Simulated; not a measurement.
**Single-point calculation of Zr**

Zr (P6₃/mmc, 2 atoms in the cell), computed with DFT, PBE, PAW with the program's default frozen-core files, scalar-relativistic, no spin polarisation.

Its volume is 0.82 times that of the source entry. It belongs to a series of runs on one base structure; here: volume scaled by 0.816, to set the pressure. Figures and captions count atoms from 1; the log counts them from 0 in places.

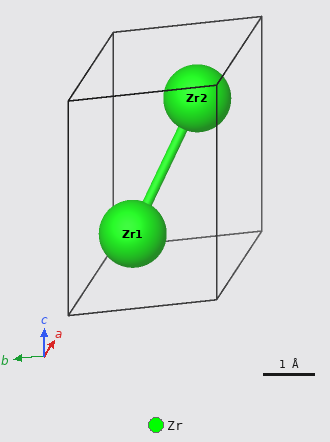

Figure 1. The structure as given in the input (ball-and-stick view of the cell of the calculation, seen at an oblique angle; atoms are numbered from 1 in the order of the input). Near neighbours in the crystal (not all of them lie inside the picture): Zr has 12 Zr at 2.98 to 3.02 Å.

Input file
```yaml
crystal:
  lattice:
    - [3.0190369622, 0.0, 0.0]
    - [-1.5095184811, 2.6145627042, 0.0]
    - [0.0, 0.0, 4.8361487174]
  atoms:
    - { symbol: Zr, position: [0.3333333333, 0.6666666667, 0.25] }
    - { symbol: Zr, position: [0.6666666667, 0.3333333333, 0.75] }
kpoints:
  mp_grid: { grid: [15, 15, 8] }
scf:
  occupations: { method: fermi_dirac, width: 0.08 }
hamiltonian:
  xc: pbe
  pseudopotentials: { kind: paw }
output:
  forces: true
  stress: true
  eigenvalues: true
```

Run on 1 thread of Arm Neoverse V1, 24 GiB of memory available, shared host.

Launch command:
```bash
dft run input.yaml --threads 1 --pin off --max-ram 3584MiB --backend cpu --events-out ev --progress --plain --runs-dir out
```

What the program printed
```
Engine: dft, aarch64-unknown-linux-gnu
Pseudopotentials: kind: paw
Pseudopotential: Zr, paw, valence charge 12, recommended cutoff 420 eV (normal), Zr.paw
Functional definition: PBE
  parameter kappa = 0.804
  parameter beta = 0.06672455060314922
  exchange = pbe_x(kappa = kappa, mu = beta*pi^2/3)
  correlation = pbe_c(beta = beta)
Crystal: 2 atoms, lattice volume = 38.174 Å³
Basis set: ecut = 420 eV, 725 PW (Γ), exchange–correlation on 48×48×72 points (8 copies of the dense FFT grid, shifted against one another)
Bands: 16, of which v1, the nominal top of the filled ones, is band 12 counted from 1 (11 counted from 0)
Symmetry: 24 space group operations
Space group: P63/mmc (ITA 194), of the structure as read, at distance tolerance 3.4e-5 Å
k-points: 135 of 1800
Non-local potential: Zr, projectors of the file, l = 0: 3, l = 1: 2, l = 2: 2, l = 3: 2
PAW form: soft (Blöchl's): semilocal exchange-correlation on the pseudo side does not see the compensation charge
PAW one-centre angular grid: Zr, 590 points (default); XC on 64 Gauss nodes
Initial density: superposition of atomic densities (neutral atoms: chi_scale 0, normalization atom), corrected by the library's trained network
Initial wavefunctions: pseudopotential atomic-orbital guess
Functional: x = pbe(κ = 0.804, μ = 0.2195149727645171), c = pbe(β = 0.06672455060314922)
SCF iter   1: F=—  HF=-8367.078548 eV  |F-HF|=—  |Δ(HF+E_count)|=         —  Δρ=3.66e-3  dr2=1.68e-3  ethr=1.77e-3  ⟨swp⟩=4.9  Hψ=9249  notcnv=0
preconditioner: auto → none  [metal: Δε(μ)=0.009 eV  Ē_g=3.702 eV  σ=0.080 eV  W_gap=0.03  n_scr=8 (ndim 8)  ℏωp=17.0 eV  f_vac=0.000  D(μ)=1.79/eV (n_scr^D=22)  sad-step TF]
SCF iter   2: F=—  HF=-8367.079683 eV  |F-HF|=—  |Δ(HF+E_count)|=   1.13e-3  Δρ=2.21e-3  dr2=6.79e-4  ethr=7.01e-6  ⟨swp⟩=2.5  Hψ=4464  notcnv=0
SCF iter   3: F=—  HF=-8367.080084 eV  |F-HF|=—  |Δ(HF+E_count)|=   4.02e-4  Δρ=4.59e-4  dr2=6.25e-5  ethr=2.83e-6  ⟨swp⟩=2.6  Hψ=3331  notcnv=0
SCF iter   4: F=—  HF=-8367.080060 eV  |F-HF|=—  |Δ(HF+E_count)|=   2.45e-5  Δρ=1.51e-4  dr2=4.57e-6  ethr=2.60e-7  ⟨swp⟩=2.8  Hψ=3768  notcnv=0
SCF iter   5: F=—  HF=-8367.080057 eV  |F-HF|=—  |Δ(HF+E_count)|=   2.69e-6  Δρ=2.72e-5  dr2=1.99e-7  ethr=1.90e-8  ⟨swp⟩=2.0  Hψ=3722  notcnv=0
SCF iter   6: F=-8367.080057 eV  HF=-8367.080057 eV  |F-HF|=3.47e-9  |Δ(HF+E_count)|=   8.84e-8  Δρ=4.33e-6  dr2=4.96e-9  ethr=4.17e-10  ⟨swp⟩=4.0  Hψ=6386  notcnv=0
SCF 1 converged in 6 iterations: F = -8367.080057 eV  dr2 = 4.96e-9
  greatest PAW one-centre occupation: 0.996 electrons in one spin orbital (limit 2), on the Zr atom at site 1 (counted from 0), in its partial waves of l = 0
SCF converged after 6 iterations
Free energy (F): -8367.080057 eV
Harris-Foulkes:  -8367.080057 eV  (|F-HF|=3.47e-9)
Internal energy: -8367.041292 eV  (E = F + TS)
E sigma→0 (E₀):  -8367.060675 eV
Entropy (-TS):   -0.038765 eV (-19.382 meV/atom)
Fermi energy:    17.515290 eV
--- Per-component energies (eV) ---
  E_band       = -105.303705
  E_kinetic    = 678.275269
  E_local      = -1065.071556  (includes V_loc(G=0)·N_el)
  E_nonlocal   = 163.148377
  E_hartree    = 334.139277
  E_xc         = -327.401922
  E_vxc        = -387.441097  (∫ρ·V_xc dr)
  E_paw        = -5909.354576  (= ΣΔE_a)
  E_vpaw       = -162.491454  (= ΣTr[D̂ρ^β])
  E_aug_tail   = 0.000049  (compensation charges beyond the density's cutoff)
  E_ewald      = -2240.776210
  E_smearing   = -0.038765  (= −TS)
  E_closure    = -0.000000  (closes the sum)
  Σ components = -8367.080057   (vs F -8367.080057, Δ=0.00e0)
--- Forces (eV/Å), atoms counted from 1 ---
  atom   1  Zr    -0.00000000    -0.00000000     0.00000000
  atom   2  Zr     0.00000000     0.00000000     0.00000000
  max |Σ_I F_I| component: 3.24e-17 eV/Å
--- Stress (GPa, compression-positive) ---
       24.969636       0.000000       0.000000
       -0.000000      24.969636       0.000000
        0.000000       0.000000      28.865569
  P = ⅓ Tr σ = 26.2683 GPa (262.683 kbar)
--- Band table (eV; the first three rows and the last of 135) ---
  k-point 0: bands = ["-31.0051", "-30.6678", "-9.9560", "-8.3822", "-8.3822", "-8.1384", "-8.1384", "-8.1223", "11.6479", "13.9207", "18.3766", "18.3766", "18.5218", "19.2687", "19.2687", "19.6227"]
  k-point 1: bands = ["-30.9927", "-30.6811", "-9.8924", "-8.3731", "-8.3731", "-8.1999", "-8.1479", "-8.1479", "11.8122", "13.9547", "18.2956", "18.2956", "18.3977", "19.1427", "19.1427", "19.2968"]
  k-point 2: bands = ["-30.9572", "-30.7187", "-9.7091", "-8.4166", "-8.3470", "-8.3470", "-8.1747", "-8.1747", "12.2725", "14.0129", "18.0783", "18.1778", "18.1778", "18.5510", "18.8467", "18.8467"]
  k-point 134: bands = ["-30.6179", "-30.6179", "-9.5619", "-9.5619", "-9.1669", "-9.1669", "-8.4189", "-8.4189", "15.6719", "15.6719", "15.9905", "15.9905", "17.7558", "17.7558", "19.8486", "19.8486"]
```

Key numbers

| quantity | value |
| --- | --- |
| outcome | converged |
| space group (tolerance 0.01 Å) | P6₃/mmc (194) |
| electrons treated | 24 |
| free energy | −8367.0801 eV |
| Fermi energy | 17.515 eV |
| pressure | 26.27 GPa |
| largest force (length of the vector) | under 0.001 eV/Å |
| wall time | 4.5 s |
| peak memory | 0.35 GiB |

Remarks

The cell is under a pressure of 26 GPa at this level, so it is not at its equilibrium volume.
